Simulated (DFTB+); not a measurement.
C4H8S (charge +1): geometry relaxation (part 1 of 2)

- system: C4H8S, charge +1, multiplicity 2, SMILES CC1C[S+]C1
- method: DFTB2, R-SCC (DFTB+ 25.1)

The geometry comes from this level: GFN2-xTB.

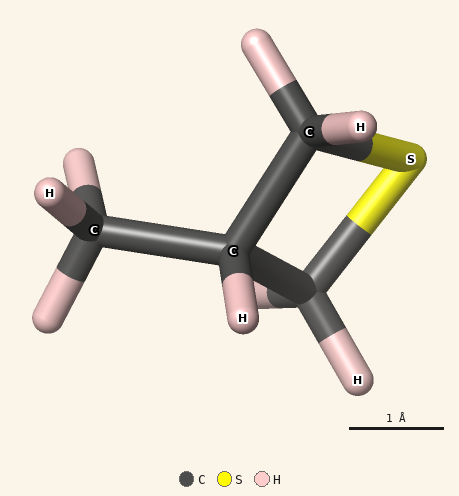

Figure 1. The structure as given in the input (stick view, seen at a tilt).

## Input (dftb_in.hsd)
```
Geometry = xyzFormat {
  <<< "input.xyz"
}
Driver = GeometryOptimisation {
  Optimiser = Rational {}
  MaxSteps = 100
  Convergence = {
    GradElem = 0.001
  }
  AppendGeometries = Yes
}
Hamiltonian = DFTB {
  SCC = Yes
  SlaterKosterFiles = Type2FileNames {
    Prefix = "slakos/"
    Separator = ""
    Suffix = ".spl"
    LowerCaseTypeName = Yes
  }
  MaxAngularMomentum = {
    C = "p"
    S = "d"
    H = "s"
  }
  Charge = 1
  Filling = Fermi {
    Temperature [K] = 300
  }
  SpinPolarisation = Colinear {
    UnpairedElectrons = 1
  }
  SpinConstants = {
    ShellResolvedSpin = No
    C = 0.0
    S = 0.0
    H = 0.0
  }
}
Analysis = {
  PrintForces = Yes
}
Options = {
  WriteResultsTag = Yes
}
ParserOptions = {
  ParserVersion = 14
}
```

## File input.xyz
```
13

C     -1.398740    -0.037310     0.453960
C      0.122850    -0.079790     0.436980
C      0.725770    -1.067590    -0.568680
S      1.630520     0.205780    -1.461510
C      0.790540     1.152710    -0.183200
H     -1.742580     0.751830     1.117360
H     -1.796790     0.145950    -0.541300
H     -1.795580    -0.980530     0.819760
H      0.474440    -0.267110     1.455140
H      1.391030    -1.833390    -0.163120
H      0.001140    -1.576940    -1.208880
H      1.494700     1.697560     0.450070
H      0.102720     1.888830    -0.606580
```

Hardware: 1 thread of Intel Xeon (Sapphire Rapids), 192 GiB of memory available, shared host.

Run as:
```bash
dftb+ > output.log
```

## The program's output
```
|  DFTB+ development version (commit: a23bfb2)

Reading input file 'dftb_in.hsd'
Parser version: 14

--------------------------------------------------------------------------------
Reading SK-files:
./slakos/cc.spl
./slakos/cs.spl
./slakos/ch.spl
./slakos/ss.spl
./slakos/sh.spl
./slakos/hh.spl
Done.

Processed input in HSD format written to 'dftb_pin.hsd'

Starting initialization...
--------------------------------------------------------------------------------
WARNING!
-> Dipole printed for a charged system : origin dependent quantity
OpenMP threads:              1
Chosen random seed:          323773555
Current stacksize:           unlimited
Mode:                        Geometry optimisation relaxation
Self consistent charges:     Yes
SCC-tolerance:                 0.100000E-04
Max. scc iterations:                    100
Shell resolved Hubbard:      No
Spin polarisation:           Yes
Nr. of up electrons:            15.000000
Nr. of down electrons:          14.000000
Periodic boundaries:         No
Electronic solver:           Relatively robust
Mixer:                       Broyden mixer
Mixing parameter:                  0.200000
Nr. of chrg. vec. in memory:            100
Max. SCC-cycles:                        100
Max. nr. of geometry steps:             100
Electronic temperature:              0.950045E-03 H      0.258520E-01 eV
Initial charges:             Set automatically (system chrg:   0.100E+01)
Included shells:             C:  s, p
                             S:  s, p, d
                             H:  s
Spin coupling constants:     C   1(s)-1(s):   0.000000E+00
                             C   1(s)-2(p):   0.000000E+00
                             C   2(p)-1(s):   0.000000E+00
                             C   2(p)-2(p):   0.000000E+00
                             S   1(s)-1(s):   0.000000E+00
                             S   1(s)-2(p):   0.000000E+00
                             S   1(s)-3(d):   0.000000E+00
                             S   2(p)-1(s):   0.000000E+00
                             S   2(p)-2(p):   0.000000E+00
                             S   2(p)-3(d):   0.000000E+00
                             S   3(d)-1(s):   0.000000E+00
                             S   3(d)-2(p):   0.000000E+00
                             S   3(d)-3(d):   0.000000E+00
                             H   1(s)-1(s):   0.000000E+00
Extra options:
                             Mulliken analysis
                             Force calculation
Force type                   original

--------------------------------------------------------------------------------

***  Geometry step: 0

 iSCC Total electronic   Diff electronic      SCC error
    1   -0.12095152E+02    0.00000000E+00    0.60259533E+00
    2   -0.11891029E+02   -0.12095152E+02    0.96022589E+00
    3   -0.12122170E+02    0.20412265E+00    0.74860801E-01
    4   -0.12124264E+02   -0.23114151E+00    0.47552584E-01
    5   -0.12125316E+02   -0.20937691E-02    0.20805998E-01
    6   -0.12125371E+02   -0.10513945E-02    0.78457001E-02
    7   -0.12125374E+02   -0.55170826E-04    0.92919674E-03
    8   -0.12125374E+02   -0.30605202E-05    0.78157640E-03
    9   -0.12125374E+02    0.29470346E-07    0.86161611E-04
   10   -0.12125374E+02   -0.50395823E-07    0.46823253E-04
   11   -0.12125374E+02   -0.16664536E-08    0.64115230E-05

Total Energy:                      -11.9669589720 H         -325.6375 eV
Extrapolated to 0K:                -11.9669590001 H         -325.6375 eV
Total Mermin free energy:          -11.9669590282 H         -325.6375 eV
Force related energy:              -11.9669590282 H         -325.6375 eV

total energy  -1.1966959E+01 H       energy change -1.1966959E+01 H
gradient norm  3.3802460E-02 H/a0    max. gradient  1.6464806E-02 H/a0
step length    0.0000000E+00 a0      max. step      0.0000000E+00 a0

--------------------------------------------------------------------------------

***  Geometry step: 1

 iSCC Total electronic   Diff electronic      SCC error
    1   -0.12118757E+02    0.00000000E+00    0.12163897E-01
    2   -0.12118772E+02    0.66168829E-02    0.43524738E-02
    3   -0.12118774E+02   -0.15556569E-04    0.12491159E-02
    4   -0.12118774E+02   -0.14242879E-05    0.40370290E-03
    5   -0.12118774E+02   -0.15329768E-06    0.14527182E-03
    6   -0.12118774E+02   -0.92430117E-08    0.20217814E-04
    7   -0.12118774E+02   -0.23301130E-08    0.23487644E-05

Total Energy:                      -11.9677216793 H         -325.6583 eV
Extrapolated to 0K:                -11.9677217138 H         -325.6583 eV
Total Mermin free energy:          -11.9677217484 H         -325.6583 eV
Force related energy:              -11.9677217484 H         -325.6583 eV

total energy  -1.1967722E+01 H       energy change -7.6272018E-04 H
gradient norm  1.5358059E-02 H/a0    max. gradient  5.4464750E-03 H/a0
step length    3.3802460E-02 a0      max. step      1.6464806E-02 a0

--------------------------------------------------------------------------------

***  Geometry step: 2

 iSCC Total electronic   Diff electronic      SCC error
    1   -0.12112743E+02    0.00000000E+00    0.47054434E-02
    2   -0.12112747E+02    0.60312023E-02    0.11422824E-02
    3   -0.12112748E+02   -0.44643334E-05    0.67792348E-03
    4   -0.12112748E+02   -0.37760562E-06    0.14404513E-03
    5   -0.12112748E+02   -0.35578623E-07    0.36638805E-04
    6   -0.12112748E+02   -0.56094365E-08    0.83477990E-05

Total Energy:                      -11.9680336115 H         -325.6668 eV
Extrapolated to 0K:                -11.9680336558 H         -325.6668 eV
Total Mermin free energy:          -11.9680337001 H         -325.6668 eV
Force related energy:              -11.9680337001 H         -325.6668 eV

total energy  -1.1968034E+01 H       energy change -3.1195176E-04 H
gradient norm  1.1571683E-02 H/a0    max. gradient  4.9740687E-03 H/a0
step length    2.8890905E-02 a0      max. step      9.9777791E-03 a0

--------------------------------------------------------------------------------

***  Geometry step: 3

 iSCC Total electronic   Diff electronic      SCC error
    1   -0.12106838E+02    0.00000000E+00    0.15255261E-02
    2   -0.12106839E+02    0.59095978E-02    0.11125623E-02
    3   -0.12106839E+02   -0.81024555E-06    0.12485303E-02
    4   -0.12106839E+02   -0.66859341E-07    0.99529582E-04
    5   -0.12106839E+02   -0.94662997E-08    0.81972635E-05

Total Energy:                      -11.9682535726 H         -325.6727 eV
Extrapolated to 0K:                -11.9682536297 H         -325.6728 eV
Total Mermin free energy:          -11.9682536869 H         -325.6728 eV
Force related energy:              -11.9682536869 H         -325.6728 eV

total energy  -1.1968254E+01 H       energy change -2.1998676E-04 H
gradient norm  9.6834447E-03 H/a0    max. gradient  3.8390624E-03 H/a0
step length    3.3760243E-02 a0      max. step      1.2944719E-02 a0

--------------------------------------------------------------------------------

***  Geometry step: 4

 iSCC Total electronic   Diff electronic      SCC error
    1   -0.12103750E+02    0.00000000E+00    0.31724849E-02
    2   -0.12103750E+02    0.30893028E-02    0.19210760E-02
    3   -0.12103750E+02   -0.22464147E-06    0.41193381E-03
    4   -0.12103750E+02   -0.20905135E-07    0.72258777E-04
    5   -0.12103750E+02   -0.14693853E-07    0.36076696E-05

Total Energy:                      -11.9683638602 H         -325.6758 eV
Extrapolated to 0K:                -11.9683639270 H         -325.6758 eV
Total Mermin free energy:          -11.9683639938 H         -325.6758 eV
Force related energy:              -11.9683639938 H         -325.6758 eV

total energy  -1.1968364E+01 H       energy change -1.1030693E-04 H
gradient norm  6.5373092E-03 H/a0    max. gradient  3.0275136E-03 H/a0
step length    2.6247458E-02 a0      max. step      1.0551715E-02 a0

--------------------------------------------------------------------------------

***  Geometry step: 5

 iSCC Total electronic   Diff electronic      SCC error
    1   -0.12103287E+02    0.00000000E+00    0.33045958E-02
    2   -0.12103288E+02    0.46266342E-03    0.14616872E-02
    3   -0.12103288E+02   -0.72842302E-06    0.42386505E-03
    4   -0.12103288E+02   -0.61883314E-07    0.95477557E-04
    5   -0.12103288E+02   -0.90254701E-08    0.63175604E-05

Total Energy:                      -11.9684162968 H         -325.6772 eV
Extrapolated to 0K:                -11.9684163691 H         -325.6772 eV
Total Mermin free energy:          -11.9684164413 H         -325.6772 eV
Force related energy:              -11.9684164413 H         -325.6772 eV

total energy  -1.1968416E+01 H       energy change -5.2447494E-05 H
gradient norm  4.8684708E-03 H/a0    max. gradient  1.8189865E-03 H/a0
step length    1.6751416E-02 a0      max. step      6.6940221E-03 a0

--------------------------------------------------------------------------------

***  Geometry step: 6

 iSCC Total electronic   Diff electronic      SCC error
    1   -0.12103980E+02    0.00000000E+00    0.26612248E-02
    2   -0.12103981E+02   -0.69183725E-03    0.97957732E-03
    3   -0.12103981E+02   -0.67220073E-06    0.37042745E-03
    4   -0.12103981E+02   -0.55043555E-07    0.60271911E-04
    5   -0.12103981E+02   -0.73687154E-08    0.65520782E-05

Total Energy:                      -11.9684592498 H         -325.6783 eV
Extrapolated to 0K:                -11.9684593267 H         -325.6783 eV
Total Mermin free energy:          -11.9684594037 H         -325.6784 eV
Force related energy:              -11.9684594037 H         -325.6784 eV

total energy  -1.1968459E+01 H       energy change -4.2962346E-05 H
gradient norm  5.1240587E-03 H/a0    max. gradient  2.1349914E-03 H/a0
step length    1.6849199E-02 a0      max. step      6.7773006E-03 a0

--------------------------------------------------------------------------------

***  Geometry step: 7

 iSCC Total electronic   Diff electronic      SCC error
    1   -0.12105473E+02    0.00000000E+00    0.17577675E-02
    2   -0.12105473E+02   -0.14920083E-02    0.76918636E-03
    3   -0.12105473E+02   -0.45736955E-06    0.39869921E-03
    4   -0.12105473E+02   -0.40231187E-07    0.57774535E-04
    5   -0.12105473E+02   -0.75749274E-08    0.92263420E-05
```

Cost: the DFTB+ run behind this (13 atoms in its input) took 0.27 s of wall time on one thread of Intel Xeon Platinum 8488C (Sapphire Rapids). The machine was shared with other jobs.
